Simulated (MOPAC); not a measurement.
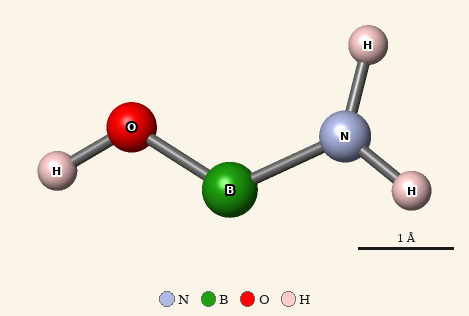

**Figure 1.** The input geometry (ball-and-stick view, seen at an oblique angle). Bond lengths as drawn: B–N 1.39 Å, B–O 1.36 Å, H–N 1.00 Å and H–O 0.93 Å.

**Frequency calculation, with input and output: BNH3O (part 1 of 2)**

System: BNH3O, multiplicity 2, SMILES N[B]O.
Method: PM6, unrestricted (MOPAC 23.2.5).

The geometry was optimised with PM6.

**Log**
```
MOPAC v23.2.5
PM6 CALCULATION RESULTS

 *  PM6        - The PM6 Hamiltonian to be used
 *  DOUBLET    - SPIN STATE DEFINED AS A DOUBLET
 *  UHF        - UNRESTRICTED HARTREE-FOCK CALCULATION
 *  FORCE      - FORCE CALCULATION SPECIFIED
 *  THREADS=1  - MULTI-THREADING NOT USED
 *  AUX        - OUTPUT AUXILIARY INFORMATION
 *  THERMO     - THERMODYNAMIC QUANTITIES TO BE CALCULATED
PM6 FORCE DOUBLET UHF THERMO THREADS=1 AUX(PRECISION=6)
 frequencies of BH3NO
 N[B]O
   ATOM   CHEMICAL          X               Y               Z
  NUMBER   SYMBOL      (ANGSTROMS)     (ANGSTROMS)     (ANGSTROMS)

     1       N         -0.79249900  *   0.19495200  *  -0.56405600  *
     2       B          0.03447200  *  -0.46624100  *   0.33875600  *
     3       O          1.27644200  *  -0.07530100  *   0.71566400  *
     4       H         -1.69247300  *  -0.17513500  *  -0.77568900  *
     5       H         -0.55425900  *   1.04206800  *  -1.03800900  *
     6       H          1.76308200  *  -0.58318100  *   1.33008100  *

          CARTESIAN COORDINATES

    NO.       ATOM           X           Y           Z

     1         N         -0.7925      0.1950     -0.5641
     2         B          0.0345     -0.4662      0.3388
     3         O          1.2764     -0.0753      0.7157
     4         H         -1.6925     -0.1751     -0.7757
     5         H         -0.5543      1.0421     -1.0380
     6         H          1.7631     -0.5832      1.3301

           Empirical Formula: H3 N O B  =     6 atoms

      MOLECULAR POINT GROUP   :   Cs

 DOUBLET STATE CALCULATION

          UHF CALCULATION, NO. OF ALPHA ELECTRONS =    9
                           NO. OF BETA  ELECTRONS =    8

          HEAT OF FORMATION =     -56.867087 KCALS/MOLE

          CARTESIAN COORDINATE DERIVATIVES

   NUMBER  ATOM         X            Y            Z

     1       N     -0.002420    -0.001046    -0.000318
     2       B      0.001238    -0.004774     0.005460
     3       O     -0.007217     0.007441     0.004789
     4       H      0.000782    -0.000201    -0.002412
     5       H      0.001494     0.001730    -0.001129
     6       H      0.006123    -0.003150    -0.006390

 DIPOLE           X         Y         Z       TOTAL
 POINT-CHG.    -0.310    -1.127    -0.001     1.168
 HYBRID        -0.323     0.648    -0.000     0.724
 SUM           -0.633    -0.478    -0.001     0.793

          GRADIENT NORM =   0.01711

          MOLECULAR WEIGHT =   43.84

          ROTATIONAL CONSTANTS IN CM(-1)

          A =    3.61606149   B =    0.30566408   C =    0.28184025

           PRINCIPAL MOMENTS OF INERTIA IN UNITS OF 10**(-40)*GRAM-CM**2

          A =        7.7412   B =       91.5801   C =       99.3213

          ORIENTATION OF MOLECULE IN FORCE CALCULATION

    NO.       ATOM         X         Y         Z

     1          N      -1.1889   -0.4223    0.0000
     2          B       0.2025   -0.4223    0.0000
     3          O       0.9994    0.6742    0.0000
     4          H      -1.6853   -1.2856    0.0001
     5          H      -1.7574    0.3998   -0.0000
     6          H       1.9286    0.5802   -0.0006

    FIRST DERIVATIVES WILL BE USED IN THE CALCULATION OF SECOND DERIVATIVES

          ESTIMATED TIME TO COMPLETE CALCULATION =        0.14 SECONDS

    FOR POINT-GROUP Cs   THERE ARE   2 UNIQUE SYMMETRY FUNCTIONS.

 STEP:   1 TIME =     0.00 SECS, INTEGRAL =      0.00 TIME LEFT: 172799.99
 STEP:   2 TIME =     0.00 SECS, INTEGRAL =      0.01 TIME LEFT: 172799.99
 STEP:   3 TIME =     0.01 SECS, INTEGRAL =      0.02 TIME LEFT: 172799.98
 STEP:   4 TIME =     0.01 SECS, INTEGRAL =      0.02 TIME LEFT: 172799.97
 STEP:   5 TIME =     0.00 SECS, INTEGRAL =      0.03 TIME LEFT: 172799.97
 STEP:   6 TIME =     0.01 SECS, INTEGRAL =      0.04 TIME LEFT: 172799.96
 STEP:   7 TIME =     0.00 SECS, INTEGRAL =      0.04 TIME LEFT: 172799.96
 STEP:   8 TIME =     0.00 SECS, INTEGRAL =      0.04 TIME LEFT: 172799.95
 STEP:   9 TIME =     0.00 SECS, INTEGRAL =      0.05 TIME LEFT: 172799.95
 STEP:  10 TIME =     0.01 SECS, INTEGRAL =      0.05 TIME LEFT: 172799.94
 STEP:  11 TIME =     0.00 SECS, INTEGRAL =      0.06 TIME LEFT: 172799.94
 STEP:  12 TIME =     0.00 SECS, INTEGRAL =      0.06 TIME LEFT: 172799.93
 STEP:  13 TIME =     0.00 SECS, INTEGRAL =      0.07 TIME LEFT: 172799.93
 STEP:  14 TIME =     0.00 SECS, INTEGRAL =      0.07 TIME LEFT: 172799.93
 STEP:  15 TIME =     0.01 SECS, INTEGRAL =      0.08 TIME LEFT: 172799.92
 STEP:  16 TIME =     0.01 SECS, INTEGRAL =      0.09 TIME LEFT: 172799.91
 STEP:  17 TIME =     0.00 SECS, INTEGRAL =      0.09 TIME LEFT: 172799.91
 STEP:  18 TIME =     0.00 SECS, INTEGRAL =      0.09 TIME LEFT: 172799.90

(To convert to Hartree/Bohr^2, multiply by (10^(-21) x N x a0^2)/(4.184 x 627.51) =  0.0642)

           FORCE MATRIX IN MILLIDYNES/ANGSTROM

                  N  1       B  2       O  3       H  4       H  5       H  6
 ------------------------------------------------------------------------------
     N    1  12.085782
     B    2   5.910129  11.003602
     O    3   0.822958   5.403781   7.563735
     H    4   4.144901   0.538201   0.088981   4.632703
     H    5   3.978070   0.602155   0.094167   0.563391   4.509605
     H    6   0.106767   0.855080   2.845750   0.039144   0.015284   3.399492

          HEAT OF FORMATION =     -56.867087 KCALS/MOLE

          ZERO POINT ENERGY      21.897 KCAL/MOL

           NORMAL COORDINATE ANALYSIS (Total motion = 1 Angstrom)

   Root No.       1         2         3         4         5         6         7         8

                 1 A"      1 A'      2 A"      3 A"      2 A'      3 A'      4 A'      5 A'

                 306.6     338.0     380.7     475.1     640.2     883.7    1113.8    1495.5

           1    0.0000   -0.0530   -0.0000   -0.0000   -0.0146    0.0574    0.0990   -0.0410
           2   -0.0000   -0.0499    0.0000    0.0000    0.0161    0.0691   -0.0486   -0.0008
           3    0.0505    0.0000   -0.0826   -0.0128   -0.0000   -0.0000   -0.0000    0.0000
           4   -0.0000   -0.0566    0.0000   -0.0000   -0.0044    0.0000   -0.0641    0.1663
           5    0.0000    0.1037   -0.0000    0.0000    0.0415   -0.0046    0.1746    0.0742
           6   -0.0100   -0.0000    0.0828   -0.0732    0.0000   -0.0000   -0.0000   -0.0000
           7   -0.0000    0.0860   -0.0000    0.0000    0.0194   -0.0571   -0.0551   -0.0431
           8    0.0000    0.0089    0.0000    0.0000   -0.0682   -0.0283   -0.0835   -0.0418
           9   -0.0484    0.0000   -0.0341    0.0059   -0.0000    0.0000    0.0000    0.0000
          10   -0.0000    0.1182    0.0000    0.0000    0.1198    0.3631   -0.0762   -0.2769
          11    0.0000   -0.1543    0.0000   -0.0000   -0.0676   -0.1249    0.0753    0.1402
          12   -0.3582   -0.0000    0.0503    0.5244    0.0000   -0.0000   -0.0000    0.0000
          13   -0.0000   -0.2209    0.0000   -0.0000   -0.1439   -0.2166    0.3463   -0.2463
          14   -0.0000   -0.1700   -0.0000    0.0000   -0.0809   -0.1396    0.1426   -0.1383
          15    0.0021    0.0000    0.6422   -0.0191   -0.0001    0.0000    0.0000    0.0000
          16    0.0000    0.0799    0.0000    0.0000   -0.0342   -0.0376   -0.0828   -0.0069
          17   -0.0000   -0.2363   -0.0000   -0.0000    0.5619   -0.1966   -0.0896   -0.1238
          18    0.5309   -0.0000    0.1080    0.3646    0.0000   -0.0000   -0.0000   -0.0000

   Root No.       9        10        11        12

                 6 A'      7 A'      8 A'      9 A'

                1569.9    2446.3    2812.5    2854.6

           1    0.0874    0.0032    0.0270   -0.0321
           2    0.0014   -0.0013   -0.0520   -0.0405
           3   -0.0000    0.0000   -0.0000    0.0000
           4   -0.0755   -0.0156    0.0021   -0.0023
           5   -0.0228    0.0055   -0.0019   -0.0030
           6    0.0000   -0.0000    0.0000   -0.0000
           7    0.0139   -0.0498   -0.0006    0.0013
           8    0.0128   -0.0070   -0.0004    0.0008
           9    0.0000   -0.0000   -0.0000    0.0000
          10   -0.3200   -0.0009    0.0795    0.4065
          11    0.2198    0.0103    0.0761    0.6986
          12    0.0000    0.0000    0.0000   -0.0000
          13   -0.2974    0.0065   -0.4724    0.0505
          14   -0.2408   -0.0076    0.6728   -0.1171
          15    0.0000    0.0001    0.0000    0.0000
          16   -0.0089    0.9070    0.0057   -0.0072
          17    0.0430    0.0671    0.0000    0.0006
          18   -0.0000   -0.0001    0.0000   -0.0000

           MASS-WEIGHTED COORDINATE ANALYSIS (NORMAL COORDINATES)

   Root No.       1         2         3         4         5         6         7         8

                 1 A"      1 A'      2 A"      3 A"      2 A'      3 A'      4 A'      5 A'

                 306.6     338.0     380.7     475.1     640.2     883.7    1113.8    1495.5

           1    0.0000   -0.2740   -0.0000   -0.0000   -0.0797    0.3259    0.3967   -0.1930
           2   -0.0000   -0.2580    0.0000    0.0000    0.0877    0.3922   -0.1948   -0.0037
           3    0.2704    0.0000   -0.3933   -0.0699   -0.0000   -0.0000   -0.0000    0.0000
           4   -0.0000   -0.2569    0.0000   -0.0000   -0.0209    0.0002   -0.2258    0.6875
           5    0.0000    0.4712   -0.0000    0.0000    0.1988   -0.0228    0.6145    0.3068
           6   -0.0470   -0.0001    0.3464   -0.3503    0.0002   -0.0000   -0.0000   -0.0000
           7   -0.0000    0.4755   -0.0000    0.0000    0.1132   -0.3468   -0.2362   -0.2166
           8    0.0000    0.0492    0.0000    0.0000   -0.3971   -0.1719   -0.3575   -0.2100
           9   -0.2775    0.0000   -0.1732    0.0344   -0.0001    0.0000    0.0000    0.0000
          10   -0.0000    0.1639    0.0000    0.0000    0.1751    0.5533   -0.0819   -0.3494
          11    0.0000   -0.2140    0.0000   -0.0000   -0.0988   -0.1904    0.0810    0.1769
          12   -0.5149   -0.0000    0.0643    0.7660    0.0000   -0.0000   -0.0000    0.0000
          13   -0.0000   -0.3064    0.0000   -0.0000   -0.2103   -0.3300    0.3722   -0.3108
          14   -0.0000   -0.2358   -0.0000    0.0000   -0.1182   -0.2128    0.1533   -0.1746
          15    0.0030    0.0001    0.8199   -0.0279   -0.0001    0.0000    0.0000    0.0000
          16    0.0000    0.1109    0.0000    0.0000   -0.0500   -0.0572   -0.0890   -0.0088
          17   -0.0000   -0.3277   -0.0000   -0.0000    0.8212   -0.2996   -0.0964   -0.1562
          18    0.7632   -0.0000    0.1379    0.5326    0.0000   -0.0000   -0.0000   -0.0000

   Root No.       9        10        11        12

                 6 A'      7 A'      8 A'      9 A'

                1569.9    2446.3    2812.5    2854.6

           1    0.4715    0.0127    0.1173   -0.1423
           2    0.0076   -0.0054   -0.2259   -0.1797
           3   -0.0000    0.0001   -0.0000    0.0000
           4   -0.3578   -0.0546    0.0079   -0.0089
           5   -0.1079    0.0193   -0.0071   -0.0116
           6    0.0000   -0.0001    0.0000   -0.0000
           7    0.0804   -0.2125   -0.0029    0.0061
           8    0.0736   -0.0297   -0.0019    0.0039
           9    0.0000   -0.0000   -0.0000    0.0000
          10   -0.4630   -0.0010    0.0927    0.4834
          11    0.3180    0.0111    0.0887    0.8309
          12    0.0000    0.0000    0.0000   -0.0000
          13   -0.4303    0.0069   -0.5507    0.0601
          14   -0.3485   -0.0081    0.7844   -0.1393
          15    0.0000    0.0001    0.0000    0.0000
          16   -0.0128    0.9721    0.0066   -0.0086
          17    0.0623    0.0720    0.0000    0.0007
          18   -0.0000   -0.0001    0.0000   -0.0000

          DESCRIPTION OF VIBRATIONS

 VIBRATION          1    1A"         ATOM PAIR     ENERGY CONTRIBUTION    RADIAL
 FREQUENCY           306.62         O 3 -- H 6         +58.1% ( 92.4%)      0.0%
 TRANSITION DIPOLE   0.1198         N 1 -- H 4         +37.8% ( 74.6%)      0.0%
 TRAVEL (Ang.)       0.6144         N 1 -- B 2          +2.0% ( 17.1%)      0.0%
 REDUCED MASS        0.5827         N 1 -- H 5          +1.6% ( 15.2%)      0.0%
 EFFECTIVE MASS      2.1205
 FORCE CONSTANT      0.0323

 VIBRATION          2    1A'         ATOM PAIR     ENERGY CONTRIBUTION    RADIAL
 FREQUENCY           337.98         N 1 -- H 5         +24.8% (147.4%)     87.2%
 TRANSITION DIPOLE   0.6242         N 1 -- B 2         +24.3% (145.7%)      0.1%
 TRAVEL (Ang.)       0.3116         B 2 -- O 3         +22.5% (140.4%)      1.1%
 REDUCED MASS        2.0553         N 1 -- H 4         +21.5% (137.1%)     33.9%
 EFFECTIVE MASS     25.7893
 FORCE CONSTANT      0.1383

 VIBRATION          3    2A"         ATOM PAIR     ENERGY CONTRIBUTION    RADIAL
 FREQUENCY           380.73         N 1 -- H 5         +75.6% ( 82.7%)      0.0%
 TRANSITION DIPOLE   1.6594         N 1 -- B 2         +11.0% ( 31.6%)      0.0%
 TRAVEL (Ang.)       0.4293         B 2 -- O 3          +5.4% ( 22.1%)      0.0%
 REDUCED MASS        0.9610         N 1 -- H 4          +5.2% ( 21.8%)      0.0%
 EFFECTIVE MASS      3.3455
 FORCE CONSTANT      0.0821

 VIBRATION          4    3A"         ATOM PAIR     ENERGY CONTRIBUTION    RADIAL
 FREQUENCY           475.06         N 1 -- H 4         +68.2% ( 65.3%)      0.0%
 TRANSITION DIPOLE   1.2069         O 3 -- H 6         +24.1% ( 38.8%)      0.0%
 TRAVEL (Ang.)       0.4900         B 2 -- O 3          +4.1% ( 16.1%)      0.0%
 REDUCED MASS        0.5912         N 1 -- B 2          +3.5% ( 14.8%)      0.0%
 EFFECTIVE MASS      1.7192
 FORCE CONSTANT      0.0786

 VIBRATION          5    2A'         ATOM PAIR     ENERGY CONTRIBUTION    RADIAL
 FREQUENCY           640.24         O 3 -- H 6         +52.0% ( 92.7%)      5.4%
 TRANSITION DIPOLE   0.9235         B 2 -- O 3         +18.0% ( 54.5%)     43.6%
 TRAVEL (Ang.)       0.3326         N 1 -- H 4         +13.0% ( 46.2%)      1.2%
 REDUCED MASS        0.9519         N 1 -- H 5         +12.2% ( 44.9%)     15.2%
 EFFECTIVE MASS      4.4655
 FORCE CONSTANT      0.2299

 VIBRATION          6    3A'         ATOM PAIR     ENERGY CONTRIBUTION    RADIAL
 FREQUENCY           883.73         N 1 -- H 5         +36.0% ( 88.4%)      1.9%
 TRANSITION DIPOLE   0.4699         N 1 -- H 4         +32.2% ( 83.6%)     39.2%
 TRAVEL (Ang.)       0.2288         N 1 -- B 2         +15.6% ( 58.1%)     38.1%
 REDUCED MASS        1.4571         O 3 -- H 6         +10.0% ( 46.6%)     90.4%
 EFFECTIVE MASS      7.4422
 FORCE CONSTANT      0.6705

 VIBRATION          7    4A'         ATOM PAIR     ENERGY CONTRIBUTION    RADIAL
 FREQUENCY          1113.78         N 1 -- B 2         +33.6% ( 73.3%)     37.2%
 TRANSITION DIPOLE   1.4644         B 2 -- O 3         +30.8% ( 70.2%)     66.5%
 TRAVEL (Ang.)       0.1401         N 1 -- H 5         +14.8% ( 48.6%)     74.0%
 REDUCED MASS        3.0864         N 1 -- H 4         +14.0% ( 47.3%)      0.0%
 EFFECTIVE MASS     10.8348
 FORCE CONSTANT      2.2558
```

The MOPAC run behind this (6 atoms in its input) took 0.14 s on one thread of Arm Neoverse N1. Launch command: `mopac mol.mop`. The host was shared, so the time is rough.
